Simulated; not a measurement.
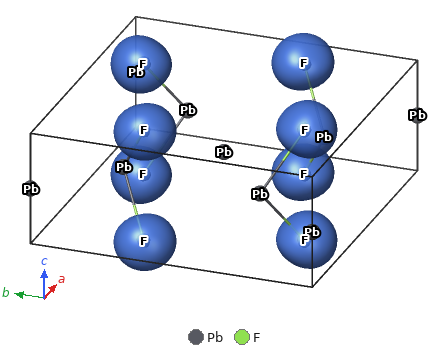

Pb₃F₂. Isosurface of the ELF at 0.6 (blue), seen at an oblique angle. Only the valence region is drawn (cores and ρ < 0.01 e/Å³ removed). Sticks mark near contacts.

Space group P4/mbm; built by placing these elements on a known structure type.

Method: DFT, PAW plane waves, PBE.

In a PAW calculation such maps are meaningful between the atoms, not at the nuclei.

Identify the bonds, lone pairs and shells in this picture.

At this value the surface marks out four regions wrapped around F (the valence shell of each), counted in one cell of 10 atoms. Any copies at cell faces, edges or corners count once.

Values along some short contacts:
Pb–F (2.34 Å): the ELF is about 0.15 at the midpoint; no localised pair shows between them.

The run behind this (10 atoms in its input) needed 33 min (wall time) on 2 threads of Arm Neoverse N1, with a peak memory of 0.85 GiB. The host was shared with other jobs. The program was a development build.
